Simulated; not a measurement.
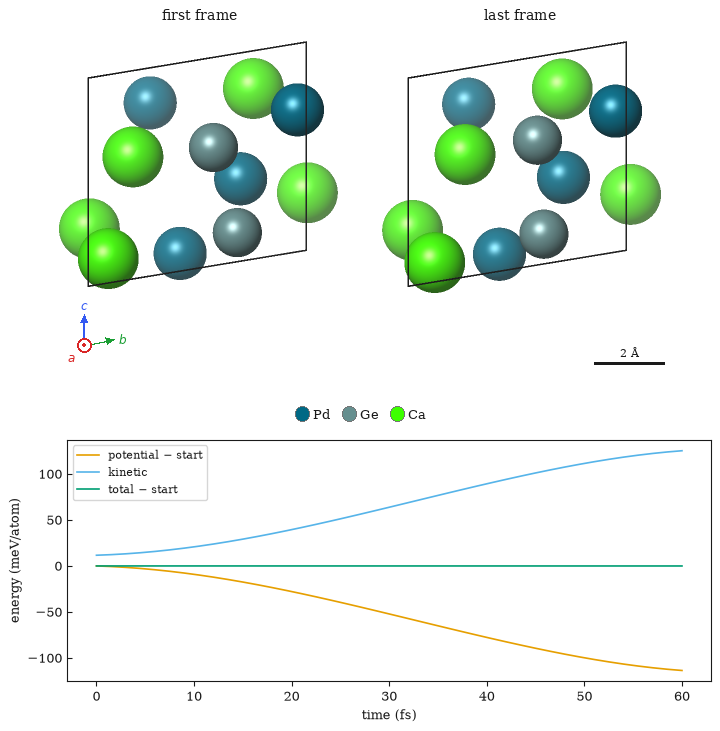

First-principles dynamics of an amorphous cell of composition Ca2GePd2 (10 atoms in the cell), 60 fs long. The picture is a spheres-only view of the simulation cell, seen along the a axis.

Computed with DFT, PAW plane waves, PBE. Set-up: plane-wave cutoff 420 eV; k-point mesh 3 × 3 × 3; Fermi-Dirac smearing 0.1 eV; constant energy (NVE); velocities drawn for 100 K; time step 1.5 fs.

**Check the integration.**

The total energy stays between −0.039 and 0 meV per atom of its start. A straight-line fit has a slope that amounts to −0.039 meV per atom over 60 fs (under 0.1 % of the mean kinetic energy), and the ripple about it is under 0.1 % of the kinetic energy's fluctuation. With a drift under 2 % and a ripple under 7 %, the integration is accurate. The mean temperature in the second half is 848 K (standard deviation 166 K). It is well above the start because potential energy is released as heat. The potential energy still changes at the end, so equilibrium isn't shown. The potential energy in the second half lies on average 87.1 meV per atom below the first frame.

Limits of the set-up: the periodic images lie only 6.0 Å apart, so the values are limited by the cell's size.

Cost: the run behind this (10 atoms in its input) took 11 min of wall time on 2 threads of Arm Neoverse N1, with a peak memory of 0.93 GiB. Command: `dft run input.yaml --threads 2 --pin off --max-ram 2560MiB --backend cpu --events-out ev --progress --plain --runs-dir out`. The host was shared with other jobs. The program was a development build.
